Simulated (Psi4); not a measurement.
# CH4Sb (SMILES [CH3][SbH]) at USVWN5/def2-SVPD (core potential)

What is the vertical doublet–quartet gap of CH4Sb at USVWN5/def2-SVPD (core potential)? 

The results are computed with Psi4 1.11.

1 further run of the same task is left out (set aside as unsound or not needed).

**1. The structure to begin with**

The species is CH4Sb (6 atoms), meant as a doublet with charge 0. As SMILES, `[CH3][SbH]`. The coordinates come from a PBE0-D4/def2-TZVP relaxation.

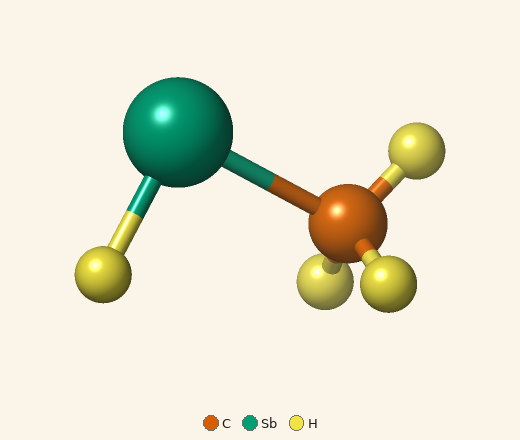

Viewed from a chosen angle; carbon orange, antimony teal, hydrogen yellow.

**2. Energy and forces at USVWN5/def2-SVPD (core potential)**

ch4sb.xyz

```xyz
6
CH4Sb
C     -0.222200    -0.364200    -0.463900
Sb     0.247900     0.031100     1.609100
H     -0.906500     0.396400    -0.840600
H     -0.691100    -1.344500    -0.542000
H      0.690200    -0.349600    -1.060500
H      0.924000     1.566800     1.251600
```

calc.py

```python
import psi4

psi4.set_memory(1600000000)
psi4.set_num_threads(1)
psi4.set_output_file('psi4.out', False)

with open('ch4sb.xyz') as f:
    atoms = ''.join(f.readlines()[2:])
molecule = psi4.geometry('0 2\n' + atoms + 'symmetry c1\nno_reorient\nno_com')

psi4.set_options({
    'basis': 'def2-SVPD',
    'reference': 'uks',
    'puream': True,
    'e_convergence': 1e-09,
    'd_convergence': 1e-08,
    'scf_type': 'pk',
    'dft_radial_points': 99,
    'dft_spherical_points': 590,
    'maxiter': 200,
})

e_tot, wfn = psi4.gradient('scf', dft_functional={"name": "SVWN5", "x_functionals": {"LDA_X": {}}, "c_functionals": {"LDA_C_VWN": {}}}, molecule=molecule, return_wfn=True)
psi4.oeprop(wfn, 'LOWDIN_CHARGES', 'DIPOLE', 'WIBERG_LOWDIN_INDICES', title='SCF')
print('gradient / Eh bohr^-1')
print(e_tot.np.round(6))
print(f'energy = {wfn.energy():.10f} Eh')
```

Launch:

```sh
$ python calc.py
```

psi4.out:

```text
Psi4 1.11 release

gradient() will perform analytic gradient computation.

   => Loading Basis Set <=

    Name: DEF2-SVPD
    Role: ORBITAL
    Keyword: BASIS

    !!!  WARNING: ECP capability is in beta. Please check occupations closely.  !!!

         ---------------------------------------------------------
                                   SCF
                              UKS Reference
                        1 Threads,   1525 MiB Core
         ---------------------------------------------------------

  ==> Geometry <==

    Molecular point group: c1
    Full point group: C1

    Geometry (in Angstrom), charge = 0, multiplicity = 2:

       Center              X                  Y                   Z               Mass
    ------------   -----------------  -----------------  -----------------  -----------------
         C           -0.222200000000    -0.364200000000    -0.463900000000    12.000000000000
         SB           0.247900000000     0.031100000000     1.609100000000   120.903812000000
         H           -0.906500000000     0.396400000000    -0.840600000000     1.007825032230
         H           -0.691100000000    -1.344500000000    -0.542000000000     1.007825032230
         H            0.690200000000    -0.349600000000    -1.060500000000     1.007825032230
         H            0.924000000000     1.566800000000     1.251600000000     1.007825032230

  Running in c1 symmetry.

  Rotational constants: A =      2.02049  B =      0.05115  C =      0.05036 [cm^-1]
  Rotational constants: A =  60572.80663  B =   1533.52215  C =   1509.88143 [MHz]
  Nuclear repulsion =   65.498277813028523

  Charge       = 0
  Multiplicity = 2
  Electrons    = 33
  Nalpha       = 17
  Nbeta        = 16

  ==> Algorithm <==

  SCF Algorithm Type is PK.
  DIIS enabled.
  MOM disabled.
  Fractional occupation disabled.
  Guess Type is SAD.
  Energy threshold   = 1.00e-09
  Density threshold  = 1.00e-08
  Integral threshold = 1.00e-12

  ==> Primary Basis <==

  Basis Set: DEF2-SVPD
    Blend: DEF2-SVPD
    Number of shells: 36
    Number of basis functions: 84
    Number of Cartesian functions: 89
    Spherical Harmonics?: true
    Max angular momentum: 2

  Core potential: DEF2-SVPD
    Number of shells: 4
    Number of ECP primitives: 18
    Number of ECP core electrons: 28
    Max angular momentum: 3

  ==> DFT Potential <==

   => LibXC <=

    Version 7.1.2

   => Composite Functional: SVWN5 <=

    Slater exchange
    Vosko, Wilk & Nusair (VWN5)

    Deriv               =              1
    GGA                 =          FALSE
    Meta                =          FALSE

    Exchange Hybrid     =          FALSE
    MP2 Hybrid          =          FALSE

   => Exchange Functionals <=

    1.0000         XC_LDA_X

   => Correlation Functionals <=

    1.0000     XC_LDA_C_VWN

   => LibXC Density Thresholds  <==

    XC_LDA_C_VWN:  1.00E-15
    XC_LDA_X:  1.00E-15

   => Molecular Quadrature <=

    Radial Scheme          =       TREUTLER
    Pruning Scheme         =           NONE
    Nuclear Scheme         =       TREUTLER

    Blocking Scheme        =         OCTREE
    BS radius alpha        =              1
    Pruning alpha          =              1
    Radial Points          =             99
    Spherical Points       =            590
    Total Points           =         334559
    Total Blocks           =           2460
    Max Points             =            256
    Max Functions          =             84
    Weights Tolerance      =       1.00E-15

  ==> Integral Setup <==

  Using in-core PK algorithm.
   Calculation information:
      Number of atoms:                   6
      Number of AO shells:              36
      Number of primitives:             63
      Number of atomic orbitals:        89
      Number of basis functions:        84

      Integral cutoff                 1.00e-12
      Number of threads:                 1

  Performing in-core PK
  Using 12748470 doubles for integral storage.
  We computed 221851 shell quartets total.
  Whereas there are 222111 unique shell quartets.

  ==> DiskJK: Disk-Based J/K Matrices <==

    J tasked:                  Yes
    K tasked:                   No
    wK tasked:                  No
    Memory [MiB]:              951
    Schwarz Cutoff:          1E-12

  Cached 100.0% of DFT collocation blocks in 0.189 [GiB].

  Minimum eigenvalue in the overlap matrix is 6.5270338144E-04.
  Reciprocal condition number of the overlap matrix is 8.6174668049E-05.
    Using symmetric orthogonalization.

  ==> Pre-Iterations <==

  SCF Guess: Superposition of Atomic Densities via on-the-fly atomic UHF (no occupation information).

   -------------------------
    Irrep   Nso     Nmo
   -------------------------
     A         84      84
   -------------------------
    Total      84      84
   -------------------------

  ==> Iterations <==

                        Total Energy        Delta E     RMS |[F,P]|

   @UKS iter SAD:  -278.45713187102575   -2.78457e+02   0.00000e+00
   @UKS iter   1:  -279.42540281672365   -9.68271e-01   1.09924e-02 DIIS/ADIIS
   @UKS iter   2:  -278.89667088280993    5.28732e-01   1.50345e-02 DIIS/ADIIS
   @UKS iter   3:  -279.89112720577759   -9.94456e-01   2.80676e-03 DIIS/ADIIS
   @UKS iter   4:  -279.92600168509910   -3.48745e-02   1.24436e-03 DIIS/ADIIS
   @UKS iter   5:  -279.93264336049299   -6.64168e-03   2.30822e-04 DIIS/ADIIS
   @UKS iter   6:  -279.93294801727143   -3.04657e-04   6.52957e-05 DIIS
   @UKS iter   7:  -279.93297460814603   -2.65909e-05   1.58786e-05 DIIS
   @UKS iter   8:  -279.93297611260721   -1.50446e-06   1.60321e-06 DIIS
   @UKS iter   9:  -279.93297612970360   -1.70964e-08   3.15096e-07 DIIS
   @UKS iter  10:  -279.93297613057433   -8.70727e-10   8.84925e-08 DIIS
   @UKS iter  11:  -279.93297613064397   -6.96332e-11   2.89169e-08 DIIS
   @UKS iter  12:  -279.93297613064846   -4.49063e-12   6.99144e-09 DIIS
  Energy and wave function converged.

  ==> Post-Iterations <==

   Electrons on quadrature grid:
      Nalpha   =   17.0000009788 ; deviation = 9.788e-07
      Nbeta    =   16.0000010528 ; deviation = 1.053e-06
      Ntotal   =   33.0000020316 ; deviation = 2.032e-06

   @Spin Contamination Metric:   1.509780059E-03
   @S^2 Expected:                7.500000000E-01
   @S^2 Observed:                7.515097801E-01
   @S   Expected:                5.000000000E-01
   @S   Observed:                5.000000000E-01

    Orbital Energies [Eh]
    ---------------------

    Alpha Occupied:

       1A     -9.790949     2A     -5.471365     3A     -3.744447
       4A     -3.742813     5A     -3.739063     6A     -1.195813
       7A     -1.194900     8A     -1.192925     9A     -1.191739
      10A     -1.189772    11A     -0.629288    12A     -0.495106
      13A     -0.370122    14A     -0.368541    15A     -0.289184
      16A     -0.245171    17A     -0.177916

    Alpha Virtual:

      18A     -0.039273    19A     -0.011758    20A      0.014255
      21A      0.050518    22A      0.057694    23A      0.081446
      24A      0.082491    25A      0.086334    26A      0.100207
      27A      0.123607    28A      0.130142    29A      0.151976
      30A      0.160942    31A      0.166810    32A      0.184797
      33A      0.215251    34A      0.248450    35A      0.259547
      36A      0.287802    37A      0.309521    38A      0.313036
      39A      0.318578    40A      0.329302    41A      0.338317
      42A      0.350991    43A      0.355839    44A      0.380194
      45A      0.381656    46A      0.419945    47A      0.427608
      48A      0.438325    49A      0.470839    50A      0.504666
      51A      0.508291    52A      0.596537    53A      0.616638
      54A      0.634750    55A      0.646982    56A      0.802231
      57A      0.816320    58A      0.827943    59A      0.882798
      60A      0.927737    61A      0.931689    62A      0.962240
      63A      1.046629    64A      1.489118    65A      1.498707
      66A      1.592889    67A      1.628183    68A      1.638166
      69A      1.750077    70A      1.759810    71A      1.805361
      72A      1.856055    73A      1.937637    74A      1.960831
      75A      2.202820    76A      2.426786    77A      2.429373
      78A      2.692134    79A      2.964705    80A      2.970429
      81A     18.134560    82A     18.802612    83A     19.071625
      84A     54.420477

    Beta Occupied:

       1A     -9.791155     2A     -5.469295     3A     -3.741575
       4A     -3.740262     5A     -3.737851     6A     -1.191409
       7A     -1.190738     8A     -1.189793     9A     -1.186970
      10A     -1.186682    11A     -0.626478    12A     -0.481293
      13A     -0.369056    14A     -0.365468    15A     -0.284810
      16A     -0.236700

    Beta Virtual:

      17A     -0.143446    18A     -0.033257    19A     -0.005525
      20A      0.022522    21A      0.061040    22A      0.066623
      23A      0.083332    24A      0.085888    25A      0.093562
      26A      0.110118    27A      0.127799    28A      0.133417
      29A      0.155044    30A      0.165153    31A      0.171245
      32A      0.190374    33A      0.226643    34A      0.256919
      35A      0.261888    36A      0.291891    37A      0.311821
      38A      0.321074    39A      0.324015    40A      0.336912
      41A      0.338957    42A      0.354692    43A      0.362471
      44A      0.387678    45A      0.389225    46A      0.433152
      47A      0.438426    48A      0.440216    49A      0.477794
      50A      0.515473    51A      0.526721    52A      0.606483
      53A      0.629866    54A      0.644941    55A      0.654633
      56A      0.807451    57A      0.818209    58A      0.830578
      59A      0.885356    60A      0.931387    61A      0.935616
      62A      0.963774    63A      1.049381    64A      1.492062
      65A      1.500045    66A      1.594605    67A      1.630425
      68A      1.637636    69A      1.751374    70A      1.762463
      71A      1.806829    72A      1.858067    73A      1.939346
      74A      1.961559    75A      2.204119    76A      2.427590
      77A      2.430310    78A      2.693587    79A      2.966669
      80A      2.970870    81A     18.142932    82A     18.805542
      83A     19.074401    84A     54.422444

    Final Occupation by Irrep:
              A
    DOCC [    16 ]
    SOCC [     1 ]
    NA   [    17 ]
    NB   [    16 ]

  @UKS Final Energy:  -279.93297613064846

   => Energetics <=

    Nuclear Repulsion Energy =             65.4982778130285226
    One-Electron Energy =                -603.6215230670169376
    Two-Electron Energy =                 283.6303733627466386
    DFT Exchange-Correlation Energy =     -25.4401042394066330
    Empirical Dispersion Energy =           0.0000000000000000
    VV10 Nonlocal Energy =                  0.0000000000000000
    Total Energy =                       -279.9329761306484556

  UHF NO Occupations:
  HONO-2 :   15  A 1.9997536
  HONO-1 :   16  A 1.9996815
  HONO-0 :   17  A 1.0000000
  LUNO+0 :   18  A 0.0003185
  LUNO+1 :   19  A 0.0002464
  LUNO+2 :   20  A 0.0001589
  LUNO+3 :   21  A 0.0000142

Computation Completed

Properties will be evaluated at   0.000000,   0.000000,   0.000000 [a0]

Properties computed using the SCF density matrix

 Multipole Moments:

 ------------------------------------------------------------------------------------
     Multipole            Electronic (a.u.)      Nuclear  (a.u.)        Total (a.u.)
 ------------------------------------------------------------------------------------

 L = 1.  Multiply by 2.5417464519 to convert [e a0] to [Debye]
 Dipole X            :         -8.3722015            8.2866380           -0.0855635
 Dipole Y            :          2.1683144           -2.2691831           -0.1008688
 Dipole Z            :        -62.7025257           62.4259687           -0.2765569
 Magnitude           :                                                    0.3065605

 ------------------------------------------------------------------------------------

	total time  =         16 seconds =       0.27 minutes

         ------------------------------------------------------------
                                   SCF GRAD
         ------------------------------------------------------------

  ==> Geometry <==

    Molecular point group: c1
    Full point group: C1

    Geometry (in Angstrom), charge = 0, multiplicity = 2:

       Center              X                  Y                   Z               Mass
    ------------   -----------------  -----------------  -----------------  -----------------
         C           -0.222200000000    -0.364200000000    -0.463900000000    12.000000000000
         SB           0.247900000000     0.031100000000     1.609100000000   120.903812000000
         H           -0.906500000000     0.396400000000    -0.840600000000     1.007825032230
         H           -0.691100000000    -1.344500000000    -0.542000000000     1.007825032230
         H            0.690200000000    -0.349600000000    -1.060500000000     1.007825032230
         H            0.924000000000     1.566800000000     1.251600000000     1.007825032230

  Nuclear repulsion =   65.498277813028523

  ==> Basis Set <==

  Basis Set: DEF2-SVPD
    Blend: DEF2-SVPD
    Number of shells: 36
    Number of basis functions: 84
    Number of Cartesian functions: 89
    Spherical Harmonics?: true
    Max angular momentum: 2

  Core potential: DEF2-SVPD
    Number of shells: 4
    Number of ECP primitives: 18
    Number of ECP core electrons: 28
    Max angular momentum: 3

  ==> DirectJKGrad: Integral-Direct SCF Gradients <==

    Gradient:                    1
    J tasked:                  Yes
    K tasked:                   No
    wK tasked:                  No
    Integrals threads:           1
    Schwarz Cutoff:          1E-12

  ==> DFT Potential <==

   => LibXC <=

    Version 7.1.2

   => Composite Functional: SVWN5 <=

    Slater exchange
    Vosko, Wilk & Nusair (VWN5)

    Deriv               =              1
    GGA                 =          FALSE
    Meta                =          FALSE

    Exchange Hybrid     =          FALSE
    MP2 Hybrid          =          FALSE

   => Exchange Functionals <=

    1.0000         XC_LDA_X

   => Correlation Functionals <=

    1.0000     XC_LDA_C_VWN

   => LibXC Density Thresholds  <==

    XC_LDA_C_VWN:  1.00E-15
    XC_LDA_X:  1.00E-15

   => Molecular Quadrature <=

    Radial Scheme          =       TREUTLER
    Pruning Scheme         =           NONE
    Nuclear Scheme         =       TREUTLER

    Blocking Scheme        =         OCTREE
    BS radius alpha        =              1
    Pruning alpha          =              1
    Radial Points          =             99
    Spherical Points       =            590
    Total Points           =         334559
    Total Blocks           =           2460
    Max Points             =            256
    Max Functions          =             84
    Weights Tolerance      =       1.00E-15

  -Total Gradient:
     Atom            X                  Y                   Z
    ------   -----------------  -----------------  -----------------
       1       -0.002335859198    -0.001919120373    -0.010466790624
       2        0.001530049081     0.004103375094    -0.002939129030
       3        0.007048262689    -0.008121961967     0.004351568715
       4        0.004833195718     0.010096345166     0.000824124219
       5       -0.009514283046    -0.000377057193     0.006637522277
       6       -0.001561588125    -0.003782420247     0.001593901256

	total time  =          5 seconds =       0.08 minutes

Properties will be evaluated at   0.000000,   0.000000,   0.000000 [a0]

Properties computed using the SCF density matrix

 Multipole Moments:

 ------------------------------------------------------------------------------------
     Multipole            Electronic (a.u.)      Nuclear  (a.u.)        Total (a.u.)
 ------------------------------------------------------------------------------------

 L = 1.  Multiply by 2.5417464519 to convert [e a0] to [Debye]
 Dipole X            :         -8.3722015            8.2866380           -0.0855635
 Dipole Y            :          2.1683144           -2.2691831           -0.1008688
 Dipole Z            :        -62.7025257           62.4259687           -0.2765569
 Magnitude           :                                                    0.3065605

 ------------------------------------------------------------------------------------
  Lowdin Charges: (a.u.)
   Center  Symbol    Alpha    Beta     Spin     Total
       1     C     3.13769  3.05825  0.07944 -0.19594
       2    SB    11.56122 10.72293  0.83828  0.71585
       3     H     0.55213  0.53731  0.01481 -0.08944
       4     H     0.54770  0.54826 -0.00056 -0.09596
       5     H     0.55205  0.53739  0.01467 -0.08944
       6     H     0.64921  0.59586  0.05335 -0.24508

  Total alpha = 17.00000, Total beta = 16.00000, Total charge = -0.00000

  Wiberg Bond Indices using Orthogonal Lowdin Orbitals:

  Total Bond Index:
  Irrep: 1 Size: 6 x 6

                 1                   2                   3                   4                   5

    1     0.00000000000000     1.32197337934775     1.02940990538097     1.04106722150919     1.02940580636749
    2     1.32197337934775     0.00000000000000     0.16620807507559     0.15765476017622     0.16612594568795
    3     1.02940990538097     0.16620807507559     0.00000000000000     0.17915518303650     0.17911069887904
    4     1.04106722150919     0.15765476017622     0.17915518303650     0.00000000000000     0.17913101447339
    5     1.02940580636749     0.16612594568795     0.17911069887904     0.17913101447339     0.00000000000000
    6     0.16800329959375     1.31952022493396     0.01343777932602     0.01607469986559     0.01353339138026

                 6

    1     0.16800329959375
    2     1.31952022493396
    3     0.01343777932602
    4     0.01607469986559
    5     0.01353339138026
    6     0.00000000000000

  Alpha Contribution:
  Irrep: 1 Size: 6 x 6

                 1                   2                   3                   4                   5

    1     0.00000000000000     0.72476729980332     0.51963306425466     0.51841895572080     0.51956556389432
    2     0.72476729980332     0.00000000000000     0.08765235789473     0.08128286665420     0.08759252971907
    3     0.51963306425466     0.08765235789473     0.00000000000000     0.08919159729336     0.08820672107498
    4     0.51841895572080     0.08128286665420     0.08919159729336     0.00000000000000     0.08918556296767
    5     0.51956556389432     0.08759252971907     0.08820672107498     0.08918556296767     0.00000000000000
    6     0.08861475483739     0.71637255094726     0.00699667069506     0.00817745315584     0.00703976970902

                 6

    1     0.08861475483739
    2     0.71637255094726
    3     0.00699667069506
    4     0.00817745315584
    5     0.00703976970902
    6     0.00000000000000

  Beta Contribution:
  Irrep: 1 Size: 6 x 6

                 1                   2                   3                   4                   5

    1     0.00000000000000     0.59720607954444     0.50977684112631     0.52264826578839     0.50984024247316
    2     0.59720607954444     0.00000000000000     0.07855571718086     0.07637189352202     0.07853341596888
    3     0.50977684112631     0.07855571718086     0.00000000000000     0.08996358574314     0.09090397780406
    4     0.52264826578839     0.07637189352202     0.08996358574314     0.00000000000000     0.08994545150571
    5     0.50984024247316     0.07853341596888     0.09090397780406     0.08994545150571     0.00000000000000
    6     0.07938854475635     0.60314767398670     0.00644110863096     0.00789724670974     0.00649362167124

                 6

    1     0.07938854475635
    2     0.60314767398670
    3     0.00644110863096
    4     0.00789724670974
    5     0.00649362167124
    6     0.00000000000000

  Atomic Valences:

 #  #
 Irrep: 1
      1:    4.589859612199145
      2:    3.131482385221479
      3:    1.567321641698119
      4:    1.573082879060879
      5:    1.567306856788116
      6:    1.530569395099577
```

The script printed:

```text
gradient / Eh bohr^-1
[[-0.002336 -0.001919 -0.010467]
 [ 0.00153   0.004103 -0.002939]
 [ 0.007048 -0.008122  0.004352]
 [ 0.004833  0.010096  0.000824]
 [-0.009514 -0.000377  0.006638]
 [-0.001562 -0.003782  0.001594]]
energy = -279.9329761306 Eh
```

It took 23 s on 1 thread of Intel Xeon Platinum 8259CL at 2.50GHz (Skylake/Cascade Lake), shared host; peak memory 0.51 GiB.

(Continued in part 2 of 2.)
